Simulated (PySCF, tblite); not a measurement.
# SiNH5: deprotonation, NMR shifts, part 2 of 3

tblite 0.8.0 and PySCF 2.14.0. Atoms count from 0. Earlier steps stand in the parts before.

### Step 11. Single point (SiNH4−, [NH-][SiH3], multiplicity 1): wB97X-D3(BJ)/ma-def2-TZVP

Geometry: PBE0-D3(BJ)/ma-def2-SVP.

The job: settings as JSON, then the geometry in Å.

```
{"job": {"kind": "sp", "xc": "wB97X", "basis": "ma-def2-TZVP", "d3": "d3bj", "grid": 2}, "charge": -1, "multiplicity": 1}
N      1.115279    -0.081474    -0.227184
Si    -0.544961     0.056590    -0.066714
H      1.480584    -1.018813    -0.049238
H     -1.230863    -0.238541     1.289413
H     -1.001302     1.479641    -0.340860
H     -1.492441    -0.759706    -0.978906
```

Standard output:

```text
coarse grid: 5168 points
cycle   1  E = -346.6210095462  dE = -2.194e-01  |g| = 6.584e-01  |ddm| = 1.671e+00
cycle   2  E = -346.5565803919  dE =  6.443e-02  |g| = 8.833e-01  |ddm| = 1.143e+00
cycle   3  E = -346.7363399426  dE = -1.798e-01  |g| = 3.272e-02  |ddm| = 6.371e-01
cycle   4  E = -346.7368365559  dE = -4.966e-04  |g| = 1.046e-02  |ddm| = 6.620e-02
cycle   5  E = -346.7368924222  dE = -5.587e-05  |g| = 2.977e-03  |ddm| = 2.372e-02
cycle   6  E = -346.7368982446  dE = -5.822e-06  |g| = 9.055e-04  |ddm| = 6.777e-03
final grid: 44408 points
cycle   7  E = -346.7334100574  dE = -1.044e-05  |g| = 1.760e-03  |ddm| = 7.774e-03
cycle   8  E = -346.7334103175  dE = -2.600e-07  |g| = 1.610e-03  |ddm| = 2.128e-03
cycle   9  E = -346.7334108409  dE = -5.234e-07  |g| = 3.432e-04  |ddm| = 1.032e-03
cycle  10  E = -346.7334108929  dE = -5.208e-08  |g| = 1.054e-04  |ddm| = 4.559e-04
cycle  11  E = -346.7334109055  dE = -1.252e-08  |g| = 2.674e-05  |ddm| = 3.223e-04
cycle  12  E = -346.7334109068  dE = -1.371e-09  |g| = 6.527e-06  |ddm| = 1.454e-04
converged SCF energy = -346.7334109068
```

It took 2.9 s on 1 thread of Arm Neoverse N1, shared host.

### Step 12. Single point (SiNH5): wB97X-D3(BJ)/ma-def2-TZVP in dimethylsulfoxide

Geometry: PBE0-D3(BJ)/ma-def2-SVP.

The job: settings as JSON, then the geometry in Å.

```
{"job": {"kind": "sp", "xc": "wB97X", "basis": "ma-def2-TZVP", "d3": "d3bj", "grid": 2, "solvent": "dimethylsulfoxide"}, "charge": 0, "multiplicity": 1}
N      1.055517    -0.092429    -0.157502
Si    -0.666515     0.088816    -0.011519
H      1.681413     0.577487     0.274322
H      1.476179    -1.013962    -0.184520
H     -1.235557    -0.229979     1.340566
H     -1.001407     1.510654    -0.318345
H     -1.305909    -0.830285    -0.998581
```

Standard output:

```text
final grid: 49784 points
cycle   1  E = -347.3557539960  dE = -4.067e-04  |g| = 8.655e-03  |ddm| = 1.200e-01
cycle   2  E = -347.3557962863  dE = -4.229e-05  |g| = 4.821e-03  |ddm| = 3.875e-02
cycle   3  E = -347.3558036346  dE = -7.348e-06  |g| = 2.375e-03  |ddm| = 1.074e-02
cycle   4  E = -347.3558064328  dE = -2.798e-06  |g| = 4.786e-04  |ddm| = 9.324e-03
cycle   5  E = -347.3558066034  dE = -1.706e-07  |g| = 1.112e-04  |ddm| = 2.037e-03
cycle   6  E = -347.3558066173  dE = -1.394e-08  |g| = 4.114e-05  |ddm| = 3.514e-04
cycle   7  E = -347.3558066190  dE = -1.649e-09  |g| = 8.963e-06  |ddm| = 1.163e-04
converged SCF energy = -347.3558066190
```

Wall time 3.2 s (1 thread of Arm Neoverse N1, shared host).

### Step 13. Single point (SiNH₄−, [NH-][SiH3], multiplicity 1): wB97X-D3(BJ)/ma-def2-TZVP in dimethylsulfoxide

Geometry: PBE0-D3(BJ)/ma-def2-SVP.

The job: settings as JSON, then the geometry in Å.

```
{"job": {"kind": "sp", "xc": "wB97X", "basis": "ma-def2-TZVP", "d3": "d3bj", "grid": 2, "solvent": "dimethylsulfoxide"}, "charge": -1, "multiplicity": 1}
N      1.115279    -0.081474    -0.227184
Si    -0.544961     0.056590    -0.066714
H      1.480584    -1.018813    -0.049238
H     -1.230863    -0.238541     1.289413
H     -1.001302     1.479641    -0.340860
H     -1.492441    -0.759706    -0.978906
```

Standard output:

```text
final grid: 44408 points
cycle   1  E = -346.8320285101  dE = -2.335e-03  |g| = 4.197e-02  |ddm| = 2.050e-01
cycle   2  E = -346.8322042190  dE = -1.757e-04  |g| = 4.373e-02  |ddm| = 7.881e-02
cycle   3  E = -346.8326157305  dE = -4.115e-04  |g| = 5.935e-03  |ddm| = 2.735e-02
cycle   4  E = -346.8326511011  dE = -3.537e-05  |g| = 1.350e-03  |ddm| = 2.604e-02
cycle   5  E = -346.8326537054  dE = -2.604e-06  |g| = 4.595e-04  |ddm| = 6.000e-03
cycle   6  E = -346.8326539982  dE = -2.928e-07  |g| = 1.129e-04  |ddm| = 2.022e-03
cycle   7  E = -346.8326540122  dE = -1.394e-08  |g| = 2.014e-05  |ddm| = 4.597e-04
cycle   8  E = -346.8326540127  dE = -5.012e-10  |g| = 5.657e-06  |ddm| = 9.329e-05
converged SCF energy = -346.8326540127
```

Run time: 2.8 s. Hardware: 1 thread of Arm Neoverse N1, shared host.

### Step 14. Single point (SiNH5): wB97X-D3(BJ)/ma-def2-TZVP in chloroform

Geometry: PBE0-D3(BJ)/ma-def2-SVP.

The job: settings as JSON, then the geometry in Å.

```
{"job": {"kind": "sp", "xc": "wB97X", "basis": "ma-def2-TZVP", "d3": "d3bj", "grid": 2, "solvent": "chloroform"}, "charge": 0, "multiplicity": 1}
N      1.055517    -0.092429    -0.157502
Si    -0.666515     0.088816    -0.011519
H      1.681413     0.577487     0.274322
H      1.476179    -1.013962    -0.184520
H     -1.235557    -0.229979     1.340566
H     -1.001407     1.510654    -0.318345
H     -1.305909    -0.830285    -0.998581
```

Standard output:

```text
final grid: 49784 points
cycle   1  E = -347.3543242516  dE = -2.128e-04  |g| = 6.156e-03  |ddm| = 8.744e-02
cycle   2  E = -347.3543435692  dE = -1.932e-05  |g| = 3.395e-03  |ddm| = 2.429e-02
cycle   3  E = -347.3543468615  dE = -3.292e-06  |g| = 1.583e-03  |ddm| = 6.450e-03
cycle   4  E = -347.3543479916  dE = -1.130e-06  |g| = 3.559e-04  |ddm| = 5.036e-03
cycle   5  E = -347.3543480763  dE = -8.470e-08  |g| = 7.437e-05  |ddm| = 1.251e-03
cycle   6  E = -347.3543480822  dE = -5.920e-09  |g| = 2.823e-05  |ddm| = 1.966e-04
converged SCF energy = -347.3543480822
```

Run time: 2.8 s. Hardware: 1 thread of Arm Neoverse N1, shared host.

### Step 15. Single point (SiNH4−, [NH-][SiH3], multiplicity 1): wB97X-D3(BJ)/ma-def2-TZVP in chloroform

Geometry: PBE0-D3(BJ)/ma-def2-SVP.

The job: settings as JSON, then the geometry in Å.

```
{"job": {"kind": "sp", "xc": "wB97X", "basis": "ma-def2-TZVP", "d3": "d3bj", "grid": 2, "solvent": "chloroform"}, "charge": -1, "multiplicity": 1}
N      1.115279    -0.081474    -0.227184
Si    -0.544961     0.056590    -0.066714
H      1.480584    -1.018813    -0.049238
H     -1.230863    -0.238541     1.289413
H     -1.001302     1.479641    -0.340860
H     -1.492441    -0.759706    -0.978906
```

Standard output:

```text
final grid: 44408 points
cycle   1  E = -346.8115712451  dE = -1.288e-03  |g| = 3.238e-02  |ddm| = 1.602e-01
cycle   2  E = -346.8116249991  dE = -5.375e-05  |g| = 3.488e-02  |ddm| = 5.783e-02
cycle   3  E = -346.8118821362  dE = -2.571e-04  |g| = 3.753e-03  |ddm| = 2.128e-02
cycle   4  E = -346.8118944376  dE = -1.230e-05  |g| = 8.899e-04  |ddm| = 1.555e-02
cycle   5  E = -346.8118954321  dE = -9.944e-07  |g| = 3.018e-04  |ddm| = 3.609e-03
cycle   6  E = -346.8118955636  dE = -1.315e-07  |g| = 8.703e-05  |ddm| = 1.210e-03
cycle   7  E = -346.8118955731  dE = -9.504e-09  |g| = 1.496e-05  |ddm| = 3.776e-04
converged SCF energy = -346.8118955731
```

Wall time 2.7 s (1 thread of Arm Neoverse N1, shared host).

### Step 16. Geometry optimisation with GFN2-xTB

This step treats SiNH₄−, `N[SiH2-]`.

The job: settings as JSON, then the geometry in Å.

```
{"job": {"kind": "relax", "xc": "GFN2-xTB", "basis": "xTB"}, "charge": -1, "multiplicity": 1}
N      1.071800    -0.098500    -0.162800
Si    -0.677200     0.097500    -0.034500
H      1.698900     0.569900     0.277500
H      1.473700    -0.999300    -0.205100
H     -1.004600     1.506800    -0.307000
H     -1.316900    -0.832000    -1.007400
```

Standard output:

```text
step      E/eV     max force
  0    -184.28406    2.198
  1    -184.38928    1.710
  2    -184.56448    1.123
  3    -184.60684    0.803
  4    -184.63744    0.654
  5    -184.66701    0.421
  6    -184.67720    0.328
  7    -184.68474    0.268
  8    -184.69046    0.248
  9    -184.69224    0.123
 10    -184.69263    0.052
 11    -184.69278    0.043
 12    -184.69299    0.062
 13    -184.69314    0.051
 14    -184.69324    0.031
 15    -184.69329    0.030
 16    -184.69333    0.023
 17    -184.69335    0.016
 18    -184.69335    0.007
```

The steps of the relaxation:

```csv
step,energy from step 0 (eV),largest force (eV/Å)
0,0.0000,2.1977
1,-0.1052,1.7103
2,-0.2804,1.1232
3,-0.3228,0.8031
4,-0.3534,0.6536
5,-0.3829,0.4212
6,-0.3931,0.3284
7,-0.4007,0.2678
8,-0.4064,0.2481
9,-0.4082,0.1235
10,-0.4086,0.0522
11,-0.4087,0.0425
12,-0.4089,0.0621
13,-0.4091,0.0513
14,-0.4092,0.0313
15,-0.4092,0.0300
16,-0.4093,0.0230
17,-0.4093,0.0156
18,-0.4093,0.0069
```

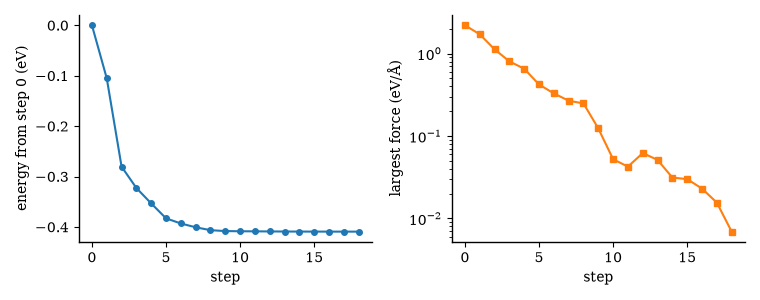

Energy and force, step by step.

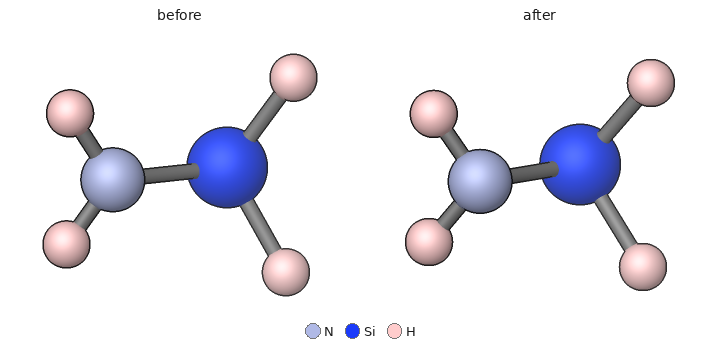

The geometry before (left) and after (right).

Distances of close pairs at the start and the end, largest changes first:

```csv
bond,before (Å),after (Å),change (Å)
N0–Si1,1.765,1.829,+0.064
Si1–H4,1.472,1.510,+0.038
N0–H3,0.987,1.016,+0.029
Si1–H5,1.490,1.510,+0.021
N0–H2,1.017,1.016,-0.000
```

The end geometry stands in the next job.

### Step 17. Infrared spectrum with GFN2-xTB

The job: settings as JSON, then the geometry in Å.

```
{"job": {"kind": "ir", "xc": "GFN2-xTB", "basis": "xTB"}, "charge": -1, "multiplicity": 1}
N      1.082597    -0.044603    -0.326241
Si    -0.686334     0.047816     0.128652
H      1.617761     0.543543     0.306680
H      1.416399    -0.990935    -0.164790
H     -0.949562     1.451303    -0.362048
H     -1.235338    -0.762863    -1.021546
```

Standard output:

```text
mode    cm-1     km/mol
  1     151.1     10.06
  2     637.4     94.16
  3     638.6     22.08
  4     719.1    168.56
  5     828.9    211.59
  6     892.8    411.30
  7     904.6     43.42
  8    1635.5    257.35
  9    1657.0    559.34
 10    1662.2   1514.49
 11    3370.9     47.15
 12    3377.4    107.63
ZPE 98.547  H(298)-E 111.649  G(298)-E 33.867 kJ/mol  S 260.88 J/(mol K)
```

The strongest bands and the atoms that carry them (share of the mass-weighted mode):

```csv
cm⁻¹,km/mol,atoms
637,94.2,"N0 56 %, Si1 18 %, H5 17 %"
719,168.6,"H4 26 %, H5 26 %, Si1 22 %, H2 11 %"
829,211.6,"H3 30 %, H2 29 %, H4 14 %, H5 13 %"
893,411.3,"H5 45 %, H4 44 %"
1636,257.4,"H5 28 %, H2 24 %, H3 24 %, H4 19 %"
1657,559.3,"H5 52 %, H3 20 %, H2 20 %"
1662,1514.5,"H4 75 %, H5 17 %"
3377,107.6,"H2 50 %, H3 42 %"
```

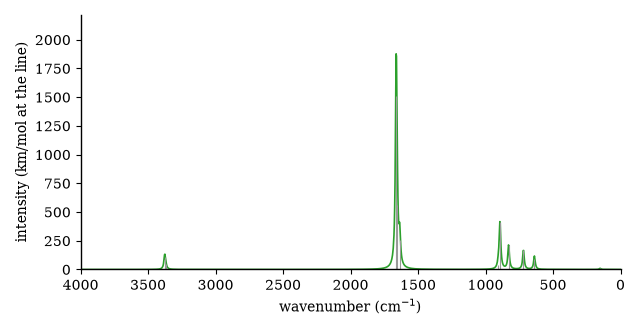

The infrared spectrum from these modes, unscaled. Lines are broadened to a width of 14 cm⁻¹ (Lorentzian).

### Step 18. Geometry optimisation at PBE0-D3(BJ)/ma-def2-SVP

This step treats SiNH₄−, `N[SiH2-]`.

The job, as its differences from that of step 17:

```diff
@@ -1,2 +1,2 @@
-{"job": {"kind": "ir", "xc": "GFN2-xTB", "basis": "xTB"}, "charge": -1, "multiplicity": 1}
+{"job": {"xc": "PBE0", "basis": "ma-def2-SVP", "d3": "d3bj", "grid": 1, "kind": "geom"}, "charge": -1, "multiplicity": 1}
 N      1.082597    -0.044603    -0.326241
```

Standard output:

```text
step   0  E = -346.32425174  max force = 0.023015
step   1  E = -346.32653087  max force = 0.006910
step   2  E = -346.32684106  max force = 0.000371
step   3  E = -346.32684850  max force = 0.000094
optimisation converged
```

It took 5.4 s on 1 thread of Arm Neoverse N1, shared host.

Step by step:

```csv
step,energy from step 0 (eV),largest force component (eV/Å)
0,0.0000,1.1835
1,-0.0620,0.3553
2,-0.0705,0.0191
3,-0.0707,0.0048
```

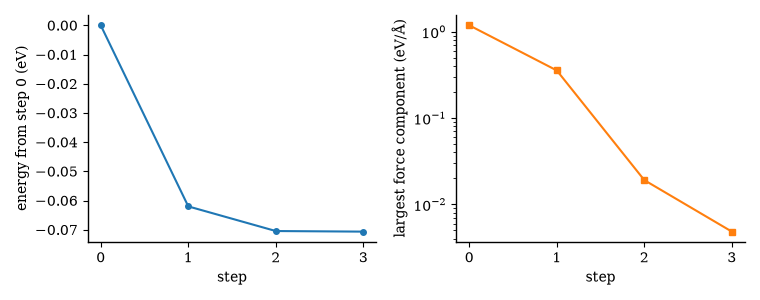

Energy and largest force along the relaxation.

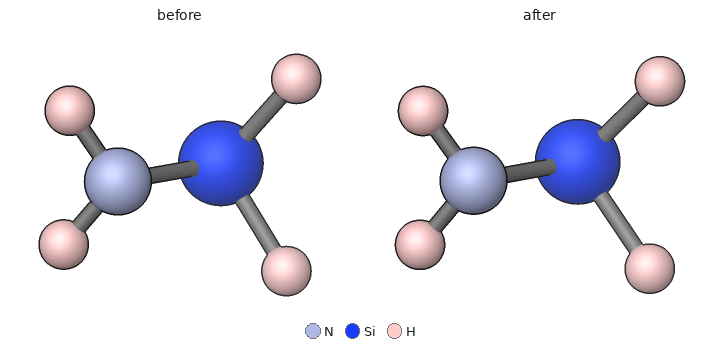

Before and after, at one scale.

Close pairs (by a distance rule), those that changed most:

```csv
bond,before (Å),after (Å),change (Å)
N0–Si1,1.829,1.880,+0.051
Si1–H4,1.510,1.554,+0.044
Si1–H5,1.510,1.554,+0.043
N0–H2,1.016,1.021,+0.004
N0–H3,1.016,1.021,+0.004
```

The next job starts from the end point, and lists it.

```csv
at the end point,value
point group (found at 0.08 Å tolerance),Cs
"rotational constants (GHz, main isotopes)","79.789, 12.025, 11.619"
```

### Step 19. Harmonic vibrations (SiNH₄−, N[SiH2-], multiplicity 1): PBE0-D3(BJ)/ma-def2-SVP

The job: settings as JSON, then the geometry in Å.

```
{"job": {"xc": "PBE0", "basis": "ma-def2-SVP", "d3": "d3bj", "grid": 2, "kind": "hessian"}, "charge": -1, "multiplicity": 1}
N      1.115885    -0.044930    -0.318483
Si    -0.696353     0.040984     0.173478
H      1.653405     0.512496     0.346471
H      1.442283    -1.000112    -0.167088
H     -0.995371     1.446132    -0.417993
H     -1.266596    -0.713021    -1.059409
```

Standard output:

```text
coarse grid: 5168 points
cycle   1  E = -346.2233256473  dE = -1.797e-01  |g| = 4.483e-01  |ddm| = 2.195e+00
cycle   2  E = -346.1586561809  dE =  6.467e-02  |g| = 7.130e-01  |ddm| = 2.272e+00
cycle   3  E = -346.2873273415  dE = -1.287e-01  |g| = 5.757e-02  |ddm| = 1.315e+00
cycle   4  E = -346.2884129033  dE = -1.086e-03  |g| = 1.581e-02  |ddm| = 1.483e-01
cycle   5  E = -346.2885053384  dE = -9.244e-05  |g| = 3.149e-03  |ddm| = 4.092e-02
cycle   6  E = -346.2885091637  dE = -3.825e-06  |g| = 6.664e-04  |ddm| = 9.897e-03
final grid: 44408 points
cycle   7  E = -346.3268460867  dE = -5.407e-06  |g| = 4.481e-03  |ddm| = 1.590e-02
cycle   8  E = -346.3268385863  dE =  7.500e-06  |g| = 7.253e-03  |ddm| = 1.138e-02
cycle   9  E = -346.3268507760  dE = -1.219e-05  |g| = 1.477e-04  |ddm| = 7.357e-03
cycle  10  E = -346.3268507832  dE = -7.217e-09  |g| = 5.393e-05  |ddm| = 5.749e-04
cycle  11  E = -346.3268507843  dE = -1.075e-09  |g| = 1.402e-05  |ddm| = 1.445e-04
cycle  12  E = -346.3268507844  dE = -7.014e-11  |g| = 1.989e-06  |ddm| = 3.287e-05
converged SCF energy = -346.3268507844

mode    cm-1
  1    -198.8
  2     611.9
  3     635.3
  4     671.4
  5     810.8
  6     920.2
  7     940.6
  8    1558.2
  9    1890.9
 10    1893.1
 11    3517.8
 12    3602.9
ZPE 103.189  H(298)-E 116.150  G(298)-E 38.688 kJ/mol  S 259.81 J/(mol K)
```

Run time: 31 s. Hardware: 1 thread of Arm Neoverse N1, shared host; peak memory 0.84 GiB.

Zero-point energy 103.19 kJ/mol (xTB gave 98.55). The log holds an imaginary mode, so this geometry is no minimum and the value is not that of one.

### Step 20. Geometry optimisation at PBE0-D3(BJ)/ma-def2-SVP

This step treats SiNH4−, `N[SiH2-]`.

The job: settings as JSON, then the geometry in Å.

```
{"job": {"xc": "PBE0", "basis": "ma-def2-SVP", "d3": "d3bj", "grid": 1, "kind": "geom"}, "charge": -1, "multiplicity": 1}
N      1.116991    -0.036076    -0.315011
Si    -0.695676     0.045898     0.174855
H      1.671975     0.398418     0.438129
H      1.405596    -1.027584    -0.309914
H     -1.043705     1.409274    -0.493765
H     -1.234306    -0.794040    -1.018940
```

Standard output:

```text
step   0  E = -346.32685284  max force = 0.009472
step   1  E = -346.31946154  max force = 0.054306
step   2  E = -346.32531027  max force = 0.023964
step   3  E = -346.32687399  max force = 0.004532
step   4  E = -346.32696385  max force = 0.000857
step   5  E = -346.32699510  max force = 0.000801
step   6  E = -346.32712087  max force = 0.003468
step   7  E = -346.32736699  max force = 0.006590
step   8  E = -346.32779202  max force = 0.011466
step   9  E = -346.32885408  max force = 0.015216
step  10  E = -346.33015630  max force = 0.013033
step  11  E = -346.33128970  max force = 0.011262
step  12  E = -346.33185435  max force = 0.004268
step  13  E = -346.33209140  max force = 0.001688
step  14  E = -346.33214409  max force = 0.000906
step  15  E = -346.33215877  max force = 0.000420
optimisation converged
```

It took 22 s on 1 thread of Arm Neoverse N1, shared host.

Relaxation path: (the energy doesn't fall at every step)

```csv
step,energy from step 0 (eV),largest force component (eV/Å)
0,0.0000,0.4871
1,0.2011,2.7925
2,0.0420,1.2323
3,-0.0006,0.2330
4,-0.0030,0.0441
5,-0.0039,0.0412
6,-0.0073,0.1783
7,-0.0140,0.3389
8,-0.0256,0.5896
9,-0.0545,0.7824
10,-0.0899,0.6702
11,-0.1207,0.5791
12,-0.1361,0.2195
13,-0.1425,0.0868
14,-0.1440,0.0466
15,-0.1444,0.0216
```

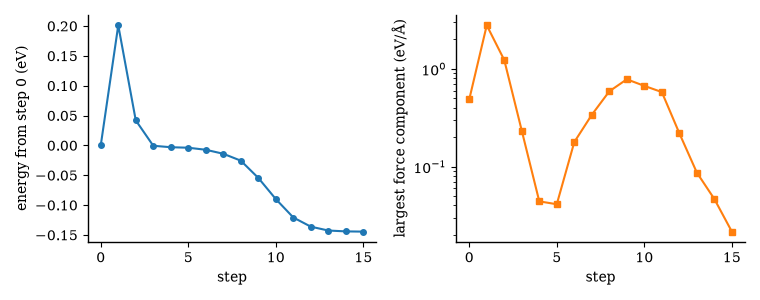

Energy and largest force along the relaxation.

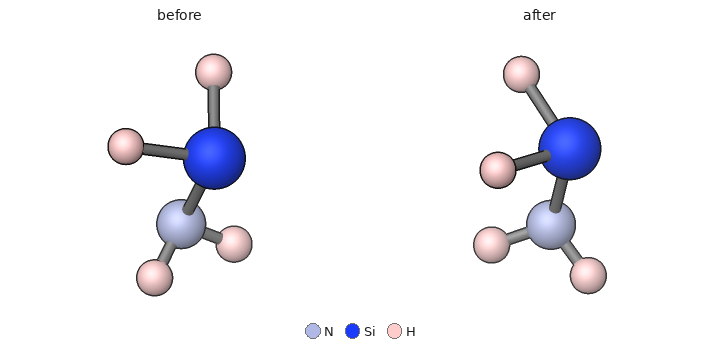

The geometry before (left) and after (right).

Close pairs (by a distance rule), those that changed most:

```csv
bond,before (Å),after (Å),change (Å)
N0–Si1,1.879,1.847,-0.032
N0–H2,1.032,1.016,-0.016
N0–H3,1.033,1.018,-0.015
Si1–H5,1.556,1.568,+0.012
Si1–H4,1.558,1.552,-0.006
```

The final coordinates are the input of the step that follows.

```csv
at the end point,value
point group (found at 0.08 Å tolerance),C1
"rotational constants (GHz, main isotopes)","81.268, 12.055, 11.910"
```

### Step 21. Harmonic vibrations (SiNH4−, N[SiH2-], multiplicity 1): PBE0-D3(BJ)/ma-def2-SVP

The job: settings as JSON, then the geometry in Å.

```
{"job": {"xc": "PBE0", "basis": "ma-def2-SVP", "d3": "d3bj", "grid": 2, "kind": "hessian"}, "charge": -1, "multiplicity": 1}
N      1.116417     0.148112    -0.039195
Si    -0.713323     0.306730     0.159107
H      1.572440    -0.193761     0.801464
H      1.460763    -0.397704    -0.826343
H     -0.997531     1.152059    -1.110798
H     -1.218047    -1.019464    -0.508782
```

Standard output:

```text
coarse grid: 5168 points
cycle   1  E = -346.2296183997  dE = -1.716e-01  |g| = 4.458e-01  |ddm| = 2.148e+00
cycle   2  E = -346.1683111032  dE =  6.131e-02  |g| = 7.025e-01  |ddm| = 1.787e+00
cycle   3  E = -346.2928260837  dE = -1.245e-01  |g| = 5.401e-02  |ddm| = 9.688e-01
cycle   4  E = -346.2937885811  dE = -9.625e-04  |g| = 1.586e-02  |ddm| = 1.464e-01
cycle   5  E = -346.2938772110  dE = -8.863e-05  |g| = 2.902e-03  |ddm| = 3.580e-02
cycle   6  E = -346.2938804186  dE = -3.208e-06  |g| = 5.225e-04  |ddm| = 7.923e-03
final grid: 44408 points
cycle   7  E = -346.3321398381  dE = -4.121e-06  |g| = 4.958e-03  |ddm| = 1.765e-02
cycle   8  E = -346.3321308588  dE =  8.979e-06  |g| = 7.991e-03  |ddm| = 1.208e-02
cycle   9  E = -346.3321455511  dE = -1.469e-05  |g| = 1.224e-04  |ddm| = 7.167e-03
cycle  10  E = -346.3321455563  dE = -5.210e-09  |g| = 5.338e-05  |ddm| = 4.212e-04
cycle  11  E = -346.3321455574  dE = -1.041e-09  |g| = 1.220e-05  |ddm| = 1.245e-04
cycle  12  E = -346.3321455574  dE = -5.269e-11  |g| = 1.935e-06  |ddm| = 2.591e-05
converged SCF energy = -346.3321455574

mode    cm-1
  1     273.7
  2     485.5
  3     655.1
  4     690.2
  5     765.2
  6     924.0
  7     962.7
  8    1543.1
  9    1814.0
 10    1903.4
 11    3551.7
 12    3655.4
ZPE 103.023  H(298)-E 115.892  G(298)-E 38.894 kJ/mol  S 258.25 J/(mol K)
```

Wall time 31 s (1 thread of Arm Neoverse N1, shared host); peak memory 0.86 GiB.

Zero-point energy 103.02 kJ/mol (xTB gave 98.55).

(Continued in part 3 of 3.)
